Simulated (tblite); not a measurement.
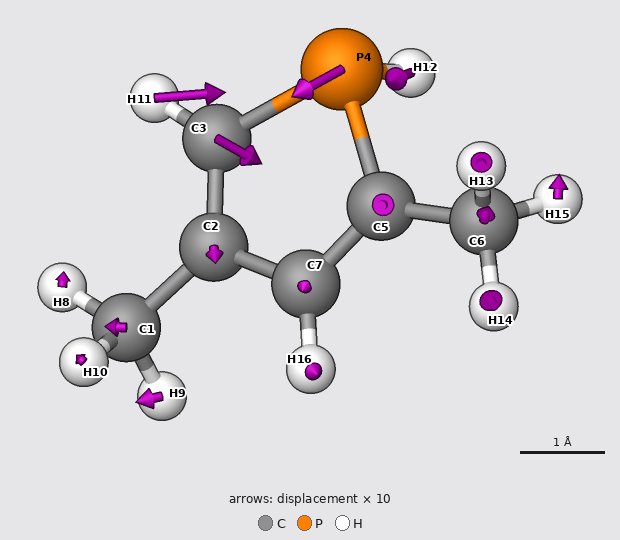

A relaxation of C$_{6}$H$_{9}$P. The starting structure is drawn; purple arrows show the displacements, 10 times their true length. The two geometries are superimposed by the best rigid fit.

A ball-and-stick model, seen at a tilt.

Theory: tblite 0.8.0, GFN2-xTB geometry optimisation, gas phase. 

Question: What happened in the run?

Answer: After 29 geometry steps the energy has fallen by 2.83 kcal/mol. The largest move after the best rigid fit is that of H11, 0.088 Å. Largest moves by element: H 0.088 Å, P 0.085 Å, C 0.070 Å. Some distances before and after: C3–P4 1.863 → 1.802 Å, P4–C5 1.872 → 1.824 Å, C6–H13 1.106 → 1.090 Å, C3–H11 1.091 → 1.077 Å. Bond angles that change, for instance: C5–P4–H12 98.6° → 95.5°, P4–C3–H11 125.3° → 122.6°.

The GFN2-xTB geometry optimisation behind this (16 atoms in its input) took 0.13 s of wall time on one thread of Arm Neoverse V2, with a peak memory of 0.18 GiB. The host was shared, so the time is rough.
